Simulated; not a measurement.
# Calculations on Si$_{2}$N$_{2}$H$_{8}$

## 1. Relaxation

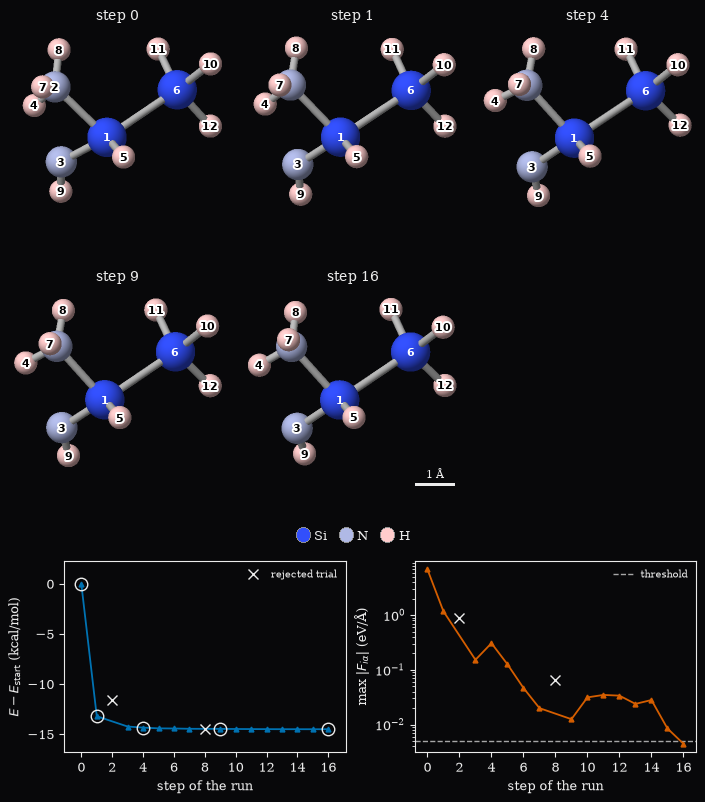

Frames of a relaxation of Si₂N₂H₈ (started from a transition state, displaced along its imaginary mode), marked on the history of the run. The picture is a ball-and-stick view, seen at a tilt.

The calculation used RKS PBE0-D4/def2-TZVP.

Input
```yaml
crystal:
  periodic: [false, false, false]
  atoms:
    - {symbol: Si, position_ang: [-0.320006, 0.293378, -0.653924]}
    - {symbol: N, position_ang: [0.947214, 1.335086, 0.381621]}
    - {symbol: N, position_ang: [0.893727, 0.153671, -1.717011]}
    - {symbol: H, position_ang: [1.497664, 1.174944, -0.310458]}
    - {symbol: H, position_ang: [-1.469235, 1.271415, -0.755847]}
    - {symbol: Si, position_ang: [-1.033651, -1.471324, 0.748290]}
    - {symbol: H, position_ang: [0.755990, 2.326340, 0.509899]}
    - {symbol: H, position_ang: [1.302758, 0.941757, 1.248906]}
    - {symbol: H, position_ang: [0.973807, -0.340101, -2.574569]}
    - {symbol: H, position_ang: [-2.022027, -1.080205, 1.793276]}
    - {symbol: H, position_ang: [0.136629, -2.091327, 1.437680]}
    - {symbol: H, position_ang: [-1.662970, -2.513435, -0.107963]}
basis:
  gaussian: {orbitals: def2-TZVP}
hamiltonian: {xc: pbe0, dispersion: d4}
relax: {f_tol: 0.005, max_steps: 200}
```

Launched with:
```bash
dft run in.yaml --threads 4 --pin off --events-out ev --progress --plain --max-ram 9574MiB
```

Describe the path.

After 14 accepted moves (16 points after the start) the energy has fallen by 14.5 kcal/mol. Largest force component: 6.8 eV/Å at the start, 0.0045 eV/Å at the end. The line search rejected the trial steps at points 2, 8 of the run, counted from 0. H7 moves most after the best rigid fit: 0.36 Å. Largest moves by element: H 0.36 Å, N 0.15 Å, Si 0.08 Å. Some distances before and after: N2–H4 0.899 → 1.027 Å, N3–H9 0.993 → 1.006 Å, Si1–H5 1.513 → 1.508 Å. Bond angles that change, for instance: Si1–N2–H4 83.9° → 94.6°, N2–Si1–N3 84.7° → 93.3°, Si1–N3–H9 132.1° → 126.0°. From step 0 to 1: H9 moves most (0.16 Å), energy −13.2 kcal/mol. From step 1 to 4: H4 moves most (0.17 Å), energy −1.14 kcal/mol. From step 4 to 9: H atoms move most (0.05 Å), energy −0.13 kcal/mol. From step 9 to 16: H atoms move most (0.15 Å), energy −0.03 kcal/mol.

```tsv
step	E − E(0), kcal/mol	largest force component, eV/Å	note
0	0.00	6.8373	
1	-13.19	1.1721	
2	-11.59	0.8972	rejected
3	-14.22	0.1525	
4	-14.33	0.3072	
5	-14.40	0.1264	
6	-14.42	0.0467	
7	-14.45	0.0200	
8	-14.43	0.0663	rejected
9	-14.46	0.0125	
10	-14.47	0.0314	
11	-14.47	0.0348	
12	-14.48	0.0338	
13	-14.49	0.0239	
14	-14.49	0.0281	
15	-14.49	0.0085	
16	-14.49	0.0045
```

## 2. Relaxation

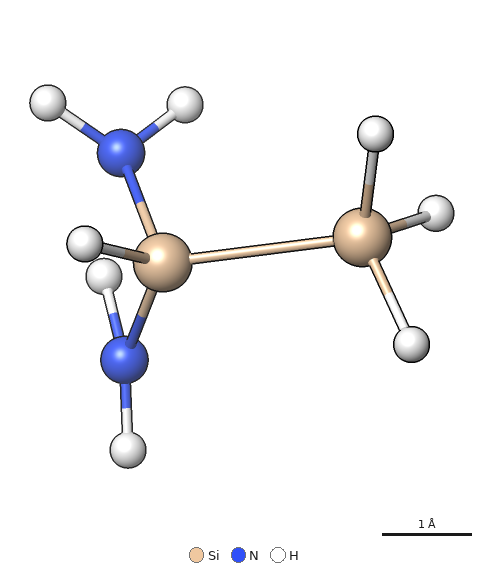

This is the input geometry for a relaxation of Si$_{2}$N$_{2}$H$_{8}$ (started from a transition state, displaced along its imaginary mode). A ball-and-stick model, seen at a tilt.

These are results of RKS PBE0-D4/def2-TZVP, not measurements.

The input:
```yaml
crystal:
  periodic: [false, false, false]
  atoms:
    - {symbol: Si, position_ang: [-0.308965, 0.378554, -0.494320]}
    - {symbol: N, position_ang: [0.876686, 1.351033, 0.453425]}
    - {symbol: N, position_ang: [0.957147, 0.250917, -1.593617]}
    - {symbol: H, position_ang: [1.478983, 0.882569, -0.834069]}
    - {symbol: H, position_ang: [-1.483839, 1.260728, -0.777890]}
    - {symbol: Si, position_ang: [-1.034098, -1.480318, 0.745626]}
    - {symbol: H, position_ang: [0.719044, 2.340745, 0.567298]}
    - {symbol: H, position_ang: [1.284504, 0.957616, 1.289117]}
    - {symbol: H, position_ang: [1.071531, -0.249981, -2.470698]}
    - {symbol: H, position_ang: [-2.020415, -1.073262, 1.790570]}
    - {symbol: H, position_ang: [0.134053, -2.099130, 1.432892]}
    - {symbol: H, position_ang: [-1.674731, -2.519272, -0.108435]}
basis:
  gaussian: {orbitals: def2-TZVP}
hamiltonian: {xc: pbe0, dispersion: d4}
relax: {f_tol: 0.005, max_steps: 200}
```

Command:
```bash
dft run in.yaml --threads 4 --pin off --events-out ev --progress --plain --max-ram 9574MiB
```

### Where does the relaxation end?

The largest move after the best rigid fit is that of H4, 1.25 Å. By element the largest moves are H 1.25 Å, N 0.41 Å, Si 0.33 Å. Near-neighbour distances that change, for instance: N2–H4 1.497 → 3.058 Å, Si1–H4 1.888 → 2.391 Å, N3–H4 1.117 → 1.008 Å, Si1–N2 1.803 → 1.717 Å. Among the angles between lasting bonds that change: Si1–N3–H4 82.2° → 120.6°, H4–N3–H9 144.4° → 111.9°, N2–Si1–N3 83.7° → 107.8°. Among other motions, groups turn about Si1–N2 by about 40°. Over 16 geometry steps the energy falls by 155.5 kJ/mol. The largest force component goes from 2.1 to 0.002 eV/Å.

Step by step:

```csv
step,"E − E(0), kJ/mol","largest force component, eV/Å"
0,0.00,2.1193
1,-32.44,2.4844
2,-80.96,1.5627
3,-115.31,1.0545
4,-135.17,0.5277
5,-144.74,0.2202
6,-146.78,0.2492
7,-147.69,0.1937
8,-148.59,0.1676
9,-151.84,0.2525
10,-154.28,0.3668
11,-155.24,0.0790
12,-155.42,0.0494
13,-155.46,0.0354
14,-155.48,0.0139
15,-155.48,0.0079
16,-155.48,0.0020
```

The structure at the end:

```xyz
12

Si   -0.1147    0.5537   -0.2892
N     0.7576    1.5829    0.7726
N     0.9604    0.0397   -1.5220
H     1.4718    0.7133   -2.0704
H    -1.2654    1.4092   -0.7160
Si   -0.9635   -1.4262    0.6575
H     0.2830    2.3310    1.2500
H     1.5453    1.2417    1.2992
H     0.7965   -0.8120   -2.0321
H    -2.0897   -1.1210    1.5844
H     0.0899   -2.1347    1.4399
H    -1.4713   -2.3775   -0.3743
```

After the run, drawn alike:

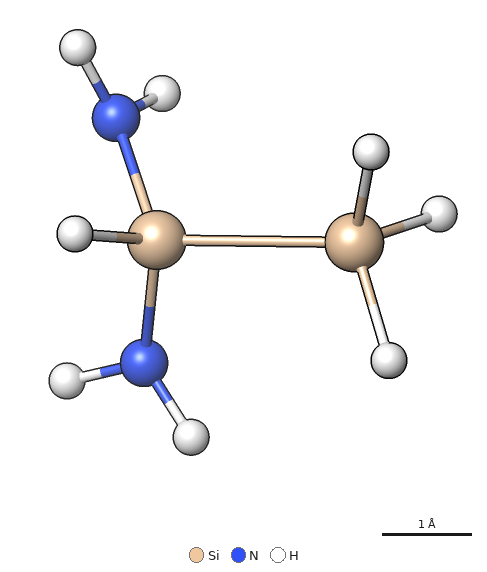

## 3. Reaction

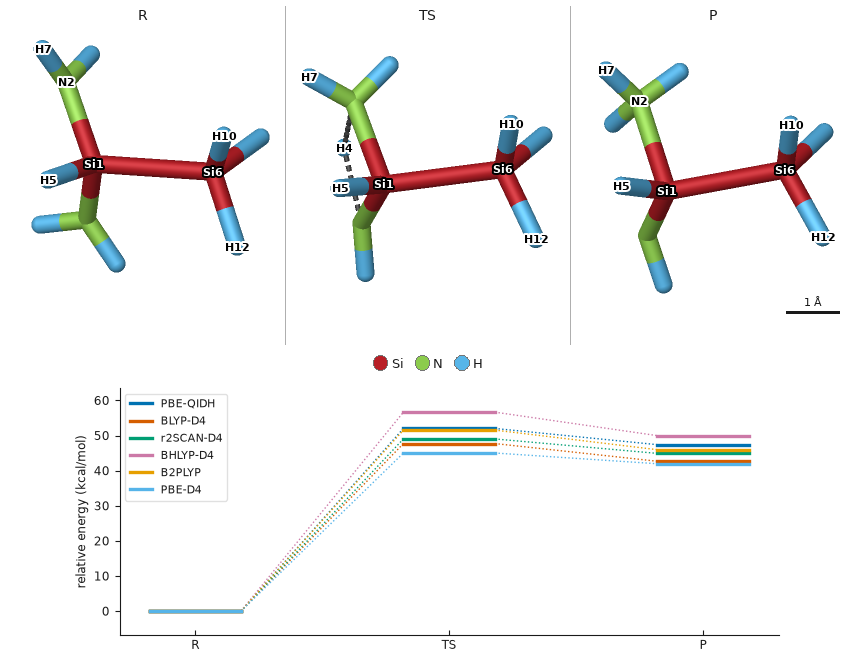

A reaction step of Si₂N₂H₈, with its energy diagram. The picture is a stick view, seen at a tilt. Dashed sticks mark bonds that form or break.

Stationary points at PBE0-D4/def2-TZVP, single-point energies with PBE-QIDH, BLYP-D4, r2SCAN-D4, BHLYP-D4, B2PLYP, PBE-D4 (def2-TZVPP where no basis is named). The energies are electronic, without zero-point or thermal terms, and both ends are the minima reached downhill from the saddle, with any fragments still in contact.

### Describe the step and its energetics.

From R over the saddle to P, a bond forms: H–N (3.06 → 1.19 → 1.03 Å). A bond breaks: H–N (1.01 → 1.47 → 2.22 Å). The saddle has one imaginary mode, 1148i cm⁻¹. With PBE-QIDH the barrier is 52.0 kcal/mol from R and 4.6 kcal/mol from P, and P lies 47.4 kcal/mol above R. By Pauling bond orders of the changing bonds the saddle lies closer to P, the higher end, as Hammond's postulate suggests.

```csv
level,barrier from R (kcal/mol),barrier from P (kcal/mol),P less R (kcal/mol)
PBE-QIDH,52.0,4.6,47.4
BLYP-D4,47.7,5.0,42.7
r2SCAN-D4,49.0,4.1,44.9
BHLYP-D4,56.7,6.7,50.0
B2PLYP,51.6,5.6,46.0
PBE-D4,45.0,3.1,42.0
```

Run times: 23 timed runs behind this (inputs of 12 atoms) took 1.9 s to 2.2 min of wall time each (median 4.1 s), on 4 threads of Arm Neoverse V2. For example: PBE-D4/def2-TZVPP (3 runs), 1.9 to 2.1 s each; BLYP-D4/def2-TZVPP (3 runs), 1.9 to 2.1 s each; BHLYP-D4/def2-TZVPP (3 runs), 2.4 to 2.7 s each; r2SCAN-D4/def2-TZVPP (3 runs), 3.6 to 4.1 s each; PBE0-D4/def2-TZVP (2 runs), 41 to 42 s each; PBE0-D4/def2-TZVP vibrational analysis (3 runs), 1.9 to 2.2 min each. The times give a sense of scale, and aren't a controlled comparison. The hosts were shared, so the times are rough. The program was a development build.
